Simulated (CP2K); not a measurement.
# NEXAFS of 2-formylpyridine from linear-response TDDFT

Wanted: line positions and strengths at the C K edge of 2-formylpyridine.

Program: CP2K 2026.2. Level of theory: linear-response TDDFT with core-valence separation, all-electron GAPW. Results are calculated unless marked as measured.

**1. The structure**

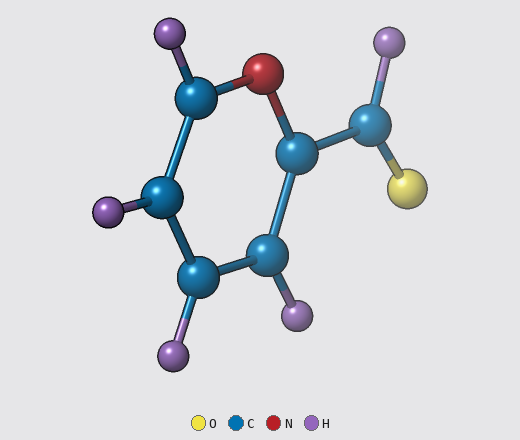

Start, viewed from a free direction; oxygen yellow, carbon blue, nitrogen red, hydrogen purple.

Bond lengths: O1–C2 1.226 Å, C2–C3 1.478 Å, C3–C4 1.389 Å, C4–C5 1.391 Å, C5–C6 1.392 Å, C6–C7 1.387 Å, C3–N8 1.356 Å, C7–N8 1.351 Å, C2–H9 1.103 Å, C4–H10 1.085 Å, C5–H11 1.087 Å, C6–H12 1.085 Å, C7–H13 1.087 Å. Angles: O1–C2–C3 122.8°, O1–C2–H9 121.8°, C3–C2–H9 115.4°, C2–C3–C4 120.5°, C2–C3–N8 115.3°, C4–C3–N8 124.2°, C3–C4–C5 118.0°, C3–C4–H10 120.9°, C5–C4–H10 121.1°, C4–C5–C6 119.3°, C4–C5–H11 120.3°, C6–C5–H11 120.4°, C5–C6–C7 118.5°, C5–C6–H12 120.9°.

**2. Relaxing the start structure**

The start structure is a rough guess, built from the bonding pattern.

The input, run.inp:

```
&GLOBAL
  PROJECT mol
  RUN_TYPE GEO_OPT
  PRINT_LEVEL LOW
  PREFERRED_DIAG_LIBRARY SCALAPACK
&END GLOBAL
&MOTION
  &GEO_OPT
    OPTIMIZER BFGS
    MAX_ITER 60
    MAX_FORCE 6.0E-4
    MAX_DR 6.0E-3
    RMS_DR 3.0E-3
  &END GEO_OPT
&END MOTION
&FORCE_EVAL
  &DFT
    BASIS_SET_FILE_NAME BASIS_MOLOPT_UZH
    POTENTIAL_FILE_NAME POTENTIAL_UZH
    CHARGE 0
    &MGRID
      CUTOFF 320
      REL_CUTOFF 40
    &END MGRID
    &SCF
      EPS_SCF 1.0E-6
      MAX_SCF 60
    &END SCF
    &XC
      &XC_FUNCTIONAL PBE
      &END XC_FUNCTIONAL
    &END XC
  &END DFT
  &SUBSYS
    &CELL
      ABC 13 13 13
      PERIODIC XYZ
    &END CELL
    &TOPOLOGY
      &CENTER_COORDINATES
      &END CENTER_COORDINATES
    &END TOPOLOGY
    &COORD
      O     3.016700    0.351600   -0.877000
      C     2.253700   -0.527800   -0.493000
      C     0.835100   -0.270500   -0.167300
      C     0.305400    1.007600   -0.288300
      C    -1.036000    1.190600    0.032100
      C    -1.789800    0.100300    0.456900
      C    -1.170600   -1.137700    0.545800
      N     0.128200   -1.352800    0.243400
      H     2.586800   -1.571400   -0.367700
      H     0.920300    1.837100   -0.622500
      H    -1.489200    2.175000   -0.049000
      H    -2.838000    0.212900    0.713500
      H    -1.722700   -2.014900    0.873100
    &END COORD
    &KIND O
      BASIS_SET TZV2P-MOLOPT-PBE-GTH-q6
      POTENTIAL GTH-PBE-q6
    &END KIND
    &KIND C
      BASIS_SET TZV2P-MOLOPT-PBE-GTH-q4
      POTENTIAL GTH-PBE-q4
    &END KIND
    &KIND N
      BASIS_SET TZV2P-MOLOPT-PBE-GTH-q5
      POTENTIAL GTH-PBE-q5
    &END KIND
    &KIND H
      BASIS_SET TZV2P-MOLOPT-PBE-GTH-q1
      POTENTIAL GTH-PBE-q1
    &END KIND
  &END SUBSYS
&END FORCE_EVAL
```

Launch:

```sh
$ OMP_NUM_THREADS=2 cp2k.psmp -i run.inp -o run.out
```

Numbers of over 12 decimals in the logs are rounded to 6 here.

What it wrote:

```text
 [... set-up and first SCF ...]
    19 DIIS/Diag.  0.10E-05    1.5     0.00000068       -63.0400682997 -3.50E-12
  *** SCF run converged in    19 steps ***
  Electronic density on regular grids:        -40.0000000034       -0.0000000034
  Core density on regular grids:               39.9999999973       -0.0000000027
  Total charge density on r-space grids:       -0.0000000061
  Total charge density g-space grids:          -0.0000000061
  Overlap energy of the core charge distribution:               3.11007e-06
[...]
Total charge density on r-space grids:        0.0000000561
  Total charge density g-space grids:           0.0000000561
  Overlap energy of the core charge distribution:               2.72848e-06
  Self energy of the core charge distribution:               -153.410995
  Core Hamiltonian energy:                                     46.460966
  Hartree energy:                                              62.077688
  Exchange-correlation energy:                                -18.169061
  Total energy:                                               -63.041399
 ENERGY| Total FORCE_EVAL ( QS ) energy [hartree]            -63.041399
```

Elapsed: 6.7 min, on 2 threads of Arm Neoverse V1, shared host; peak memory 1.2 GiB; 11 min of CPU time.

The optimisation converged. Bond lengths (Å): O1–C2 1.225, C2–C3 1.492, C3–C4 1.401, C3–N8 1.351, C4–C5 1.393, C5–C6 1.397, C6–C7 1.401, C7–N8 1.341, C–H 1.090 to 1.115.

**3. C K edge, PBEh(45%), aug-cc-pVDZ**

One atom of each bonding pattern is excited: C2 (bonded to C, O and H), C3 (bonded to 2 C and N), C4 (bonded to 2 C and H), C5 (bonded to 2 C and H), C6 (bonded to 2 C and H) and C7 (bonded to C, N and H).

The input, run.inp:

```
&GLOBAL
  PROJECT mol
  RUN_TYPE ENERGY
  PRINT_LEVEL LOW
  PREFERRED_DIAG_LIBRARY SCALAPACK
&END GLOBAL
&FORCE_EVAL
  &DFT
    BASIS_SET_FILE_NAME EMSL_BASIS_SETS
    POTENTIAL_FILE_NAME POTENTIAL
    AUTO_BASIS RI_XAS MEDIUM
    CHARGE 0
    &MGRID
      CUTOFF 300
      REL_CUTOFF 50
      NGRIDS 5
    &END MGRID
    &QS
      METHOD GAPW
    &END QS
    &POISSON
      PERIODIC NONE
      PSOLVER WAVELET
    &END POISSON
    &SCF
      SCF_GUESS ATOMIC
      EPS_SCF 1.0E-07
      MAX_SCF 60
    &END SCF
    &XC
      &XC_FUNCTIONAL
        &HYB_GGA_XC_PBEH
          _BETA 0.45
        &END HYB_GGA_XC_PBEH
      &END XC_FUNCTIONAL
      &HF
        FRACTION 0.45
        &MEMORY
          MAX_MEMORY 4800
        &END MEMORY
      &END HF
    &END XC
    &XAS_TDP
      &DONOR_STATES
        DEFINE_EXCITED BY_INDEX
        ATOM_LIST 2 3 4 5 6 7
        STATE_TYPES 1s 1s 1s 1s 1s 1s
        N_SEARCH 8
        LOCALIZE
      &END DONOR_STATES
      TAMM_DANCOFF T
      N_EXCITED 30
      GRID C 150 200
      &KERNEL
        RI_REGION 3
        &XC_FUNCTIONAL
          &HYB_GGA_XC_PBEH
            _BETA 0.45
          &END HYB_GGA_XC_PBEH
        &END XC_FUNCTIONAL
        &EXACT_EXCHANGE
          FRACTION 0.45
        &END EXACT_EXCHANGE
      &END KERNEL
    &END XAS_TDP
    &LOCALIZE
    &END LOCALIZE
  &END DFT
  &SUBSYS
    &CELL
      ABC 14 14 14
      PERIODIC NONE
    &END CELL
    &TOPOLOGY
      &CENTER_COORDINATES
      &END CENTER_COORDINATES
    &END TOPOLOGY
    &COORD
      O     3.043900    0.380307   -0.900883
      C     2.275103   -0.486813   -0.502943
      C     0.842104   -0.246886   -0.162754
      C     0.272203    1.026823   -0.291527
      C    -1.074183    1.187355    0.027582
      C    -1.794778    0.070905    0.459519
      C    -1.135111   -1.160527    0.560063
      N     0.160433   -1.333687    0.260740
      H     2.595235   -1.546262   -0.365427
      H     0.895136    1.851402   -0.637376
      H    -1.555618    2.161203   -0.058635
      H    -2.850911    0.146722    0.716722
      H    -1.673512   -2.050539    0.894921
    &END COORD
    &KIND O
      BASIS_SET aug-cc-pVDZ
      POTENTIAL ALL
    &END KIND
    &KIND C
      BASIS_SET aug-cc-pVDZ
      POTENTIAL ALL
    &END KIND
    &KIND N
      BASIS_SET aug-cc-pVDZ
      POTENTIAL ALL
    &END KIND
    &KIND H
      BASIS_SET aug-cc-pVDZ
      POTENTIAL ALL
    &END KIND
  &END SUBSYS
&END FORCE_EVAL
```

What it wrote:

```text
[banner, memory and clock lines left out]
 [... set-up lines ...]
 [... banner ...]
 TOTAL NUMBERS AND MAXIMUM NUMBERS
  Total number of            - Atomic kinds:                                   4
                             - Atoms:                                         13
                             - Shell sets:                                    89
                             - Shells:                                        97
                             - Primitive Cartesian functions:                171
                             - Cartesian basis functions:                    245
                             - Spherical basis functions:                    229
  Maximum angular momentum of the orbital basis functions:                     2
 SCF PARAMETERS         Density guess:                                    ATOMIC
                        max_scf:                                              60
                        max_scf_history:                                       0
                        max_diis:                                              4
                        eps_scf:                                        1.00E-07
                        eps_scf_history:                                0.00E+00
                        eps_diis:                                       1.00E-01
                        eps_eigval:                                     1.00E-05
                        level_shift [a.u.]:                             0.000000
                        Mixing method:                           DIRECT_P_MIXING
                        No outer SCF
 Extrapolation method: initial_guess
 Number of electrons:                                                         56
 Number of occupied orbitals:                                                 28
 Number of molecular orbitals:                                                28
 Number of orbital functions:                                                229
 Number of independent orbital functions:                                    229
 SCF WAVEFUNCTION OPTIMIZATION
  Step     Update method      Time    Convergence         Total energy    Change
     1 P_Mix/Diag. 0.40E+00   30.0     2.44818677      -363.6099478265 -3.64E+02
     2 P_Mix/Diag. 0.40E+00    5.1     1.52038399      -362.3841377959  1.23E+00
     3 P_Mix/Diag. 0.40E+00    5.2     0.94124306      -361.8269481837  5.57E-01
     4 P_Mix/Diag. 0.40E+00    5.1     0.58012467      -361.5595897112  2.67E-01
     5 P_Mix/Diag. 0.40E+00    5.0     0.35581111      -361.4240618091  1.36E-01
     6 P_Mix/Diag. 0.40E+00    5.0     0.21738419      -361.3519960905  7.21E-02
     7 P_Mix/Diag. 0.40E+00    5.0     0.13224010      -361.3122073890  3.98E-02
     8 P_Mix/Diag. 0.40E+00    4.9     0.08007112      -361.2896282590  2.26E-02
     9 DIIS/Diag.  0.11E-02    5.0     0.05696186      -361.2765694772  1.31E-02
    10 DIIS/Diag.  0.26E-03    5.0     0.00013871      -361.2577417872  1.88E-02
    11 DIIS/Diag.  0.17E-03    5.0     0.00038871      -361.2577418276 -4.04E-08
    12 DIIS/Diag.  0.76E-04    5.0     0.00013730      -361.2577418883 -6.07E-08
    13 DIIS/Diag.  0.38E-04    4.9     0.00001483      -361.2577418962 -7.91E-09
    14 DIIS/Diag.  0.91E-05    5.0     0.00000690      -361.2577418969 -6.58E-10
    15 DIIS/Diag.  0.16E-05    5.0     0.00000331      -361.2577418969 -3.86E-11
    16 DIIS/Diag.  0.57E-06    5.0     0.00000094      -361.2577418969 -4.83E-12
    17 DIIS/Diag.  0.26E-06    5.0     0.00000043      -361.2577418969 -3.41E-13
    18 DIIS/Diag.  0.16E-06    5.0     0.00000018      -361.2577418969  5.68E-14
    19 DIIS/Diag.  0.21E-06    5.0     0.00000011      -361.2577418969  0.00E+00
    20 DIIS/Diag.  0.60E-07    4.9     0.00000005      -361.2577418969 -2.27E-13
  *** SCF run converged in    20 steps ***
  Electronic density on regular grids:        -41.1181213214       14.8818786786
  Core density on regular grids:               56.0000000000       -0.0000000000
  Hard and soft densities (Lebedev):         -302.0490542924     -287.1671750348
  Total Rho_soft + Rho1_hard - Rho1_soft      -56.0000005791
  Total charge density (r-space):              -0.0000005791
  Total Rho_soft + Rho0_soft (g-space):        -0.0000006638
  Overlap energy of the core charge distribution:               1.06759e-05
  Self energy of the core charge distribution:               -302.438546
  Core Hamiltonian energy:                                    -55.758543
  Hartree energy:                                             112.034329
  Exchange-correlation energy:                                -11.152671
  Hartree-Fock Exchange energy:                               -21.432787
  GAPW| Exc from hard and soft atomic rho1:                   -16.852818
  GAPW| local Eh = 1 center integrals:                        -65.656716
  Total energy:                                              -361.257742
  !===========================================================================!
  !                              XAS TDP                                      !
  !    Starting TDDFPT driven X-rays absorption spectroscopy calculations     !
  !===========================================================================!
  # Create and initialize the XAS_TDP environment
 LOCALIZE| The spread relative to a set of orbitals is computed
[...]
# Diagonalize localized MOs wrt the KS matrix in the subspace of each excited
    atom for better donor state identification.
  # Assign the relevant subset of the    8  lowest energy MOs to excited atoms
                    Associated    Associated        Distance to   MO spread (Ang^2)
  Spin  MO index    atom index     atom kind    MO center (Ang)   -w_i ln(|z_ij|^2)
     1         3             2             C          1.015E-04           2.755E-02
     1         4             3             C          5.848E-05           2.757E-02
     1         5             7             C          6.681E-05           2.757E-02
     1         6             5             C          6.803E-06           2.757E-02
     1         7             6             C          7.909E-06           2.757E-02
     1         8             4             C          1.989E-05           2.757E-02
  # Integrating the xc kernel on the atomic grids ...
      Excited atom, natoms in RI_REGION:
                 2                    7
                 3                   10
                 4                   10
                 5                    9
                 6                    9
                 7                    8
  # Computing the RI 3-center Coulomb integrals ...
  # Computing the RI 3-center Exchange integrals for batch    1(/   3) of 2 atoms of kind: C
  # Start of calculations for donor state of type 1s for atom   5 of kind C
    The following localized MO(s) have been associated with the donor state(s)
    based on the overlap with the components of a minimal STO basis:
                                             Spin   MO index     overlap(sum)
                                                1          6          0.97740
    The next best overlap for spin 1 is 0.00000 for MO with index    1
    Mulliken population analysis retricted to the associated MO(s) yields:
                                                  Spin  MO index     charge
                                                     1         6      0.976
    Calculations done:
    First singlet XAS excitation energy (eV):                281.169454
  # Start of calculations for donor state of type 1s for atom   7 of kind C
    The following localized MO(s) have been associated with the donor state(s)
    based on the overlap with the components of a minimal STO basis:
                                             Spin   MO index     overlap(sum)
                                                1          5          0.98545
    The next best overlap for spin 1 is 0.00000 for MO with index    1
    Mulliken population analysis retricted to the associated MO(s) yields:
                                                  Spin  MO index     charge
                                                     1         5      0.985
    Calculations done:
    First singlet XAS excitation energy (eV):                281.746492
  # Computing the RI 3-center Exchange integrals for batch    2(/   3) of 2 atoms of kind: C
  # Start of calculations for donor state of type 1s for atom   4 of kind C
    The following localized MO(s) have been associated with the donor state(s)
    based on the overlap with the components of a minimal STO basis:
                                             Spin   MO index     overlap(sum)
                                                1          8          0.97778
    The next best overlap for spin 1 is 0.00000 for MO with index    1
    Mulliken population analysis retricted to the associated MO(s) yields:
                                                  Spin  MO index     charge
                                                     1         8      0.976
    Calculations done:
    First singlet XAS excitation energy (eV):                280.907184
  # Start of calculations for donor state of type 1s for atom   6 of kind C
    The following localized MO(s) have been associated with the donor state(s)
    based on the overlap with the components of a minimal STO basis:
                                             Spin   MO index     overlap(sum)
                                                1          7          0.98003
    The next best overlap for spin 1 is 0.00000 for MO with index    1
    Mulliken population analysis retricted to the associated MO(s) yields:
                                                  Spin  MO index     charge
                                                     1         7      0.979
    Calculations done:
    First singlet XAS excitation energy (eV):                281.029486
  # Computing the RI 3-center Exchange integrals for batch    3(/   3) of 2 atoms of kind: C
  # Start of calculations for donor state of type 1s for atom   2 of kind C
    The following localized MO(s) have been associated with the donor state(s)
    based on the overlap with the components of a minimal STO basis:
                                             Spin   MO index     overlap(sum)
                                                1          3          0.99357
    The next best overlap for spin 1 is 0.00000 for MO with index    1
    Mulliken population analysis retricted to the associated MO(s) yields:
                                                  Spin  MO index     charge
                                                     1         3      0.994
    Calculations done:
    First singlet XAS excitation energy (eV):                281.290912
  # Start of calculations for donor state of type 1s for atom   3 of kind C
    The following localized MO(s) have been associated with the donor state(s)
    based on the overlap with the components of a minimal STO basis:
                                             Spin   MO index     overlap(sum)
                                                1          4          0.98273
    The next best overlap for spin 1 is 0.00000 for MO with index    1
    Mulliken population analysis retricted to the associated MO(s) yields:
                                                  Spin  MO index     charge
                                                     1         4      0.982
    Calculations done:
    First singlet XAS excitation energy (eV):                281.446823
  !===========================================================================!
  !     End of TDDFPT driven X-rays absorption spectroscopy calculations      !
  !===========================================================================!
 ENERGY| Total FORCE_EVAL ( QS ) energy [hartree]           -361.257742
```

Wall time 2.7 min (2 threads); peak memory 2.9 GiB.

229 basis functions. The leading line of an atom is its first one with 35 % of the strongest within 2.5 eV of its lowest line over the strength cut. The first lines with a strength over 0.0015, states within 0.01 eV together:

| atom | energy (eV) | states | strength, one atom |
| --- | --- | --- | --- |
| C2 (bonded to C, O and H) | 281.29 | 1 | 0.0609 |
|  | 285.86 | 1 | 0.0029 |
|  | 286.47 | 1 | 0.0083 |
|  | 286.98 | 1 | 0.0143 |
|  | 287.55 | 1 | 0.0021 |
|  | 288.29 | 1 | 0.0029 |
|  | 288.35 | 1 | 0.0044 |
| C3 (bonded to 2 C and N) | 281.45 | 1 | 0.0383 |
|  | 284.82 | 1 | 0.0215 |
|  | 287.28 | 1 | 0.0017 |
|  | 288.20 | 1 | 0.0068 |
|  | 288.22 | 1 | 0.0049 |
|  | 288.45 | 1 | 0.0022 |
|  | 288.71 | 1 | 0.0064 |
| C4 (bonded to 2 C and H) | 280.91 | 1 | 0.0496 |
|  | 282.56 | 1 | 0.0020 |
|  | 284.96 | 1 | 0.0077 |
|  | 285.81 | 1 | 0.0049 |
|  | 286.44 | 1 | 0.0034 |
|  | 286.49 | 1 | 0.0037 |
|  | 287.41 | 1 | 0.0056 |
| C5 (bonded to 2 C and H) | 281.17 | 1 | 0.0537 |
|  | 284.83 | 1 | 0.0123 |
|  | 285.96 | 1 | 0.0032 |
|  | 286.02 | 1 | 0.0020 |
|  | 286.22 | 1 | 0.0017 |
|  | 286.57 | 1 | 0.0039 |
|  | 287.61 | 1 | 0.0035 |
| C6 (bonded to 2 C and H) | 281.03 | 1 | 0.0485 |
|  | 284.62 | 1 | 0.0126 |
|  | 285.46 | 1 | 0.0091 |
|  | 286.00 | 1 | 0.0029 |
|  | 286.89 | 1 | 0.0015 |
|  | 287.40 | 1 | 0.0041 |
|  | 287.59 | 1 | 0.0040 |
| C7 (bonded to C, N and H) | 281.75 | 1 | 0.0558 |
|  | 285.41 | 1 | 0.0119 |
|  | 286.22 | 1 | 0.0040 |
|  | 286.43 | 1 | 0.0034 |
|  | 287.04 | 1 | 0.0040 |
|  | 287.12 | 1 | 0.0019 |
|  | 288.12 | 1 | 0.0047 |

On this uncorrected scale the thresholds (GW2X ionisation energy less its shift, from the run below) lie at C2 288.7, C3 287.6, C4 286.9, C5 287.1, C6 286.9 and C7 287.5 eV; lines above them are discretised continuum.

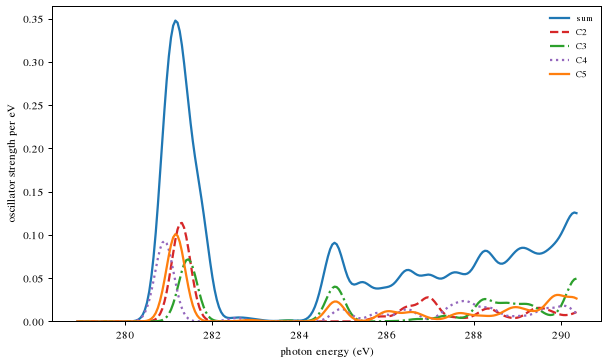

The C K spectrum of all atoms, Gaussian full width 0.5 eV.

(Part 1 of 2 ends here.)

[Banner, clock and machine lines of the logs are left out without a mark of their own.]

[Logs are printed without paths, hosts, clocks, repeated set-up lines and the standing remarks that a program may print on its own settings, such as how far it seeks lower states.]

[Hosts, paths, dates, database ids (printed as entryN), source tags and the programs' standing remarks are cut or masked in the printed files.]
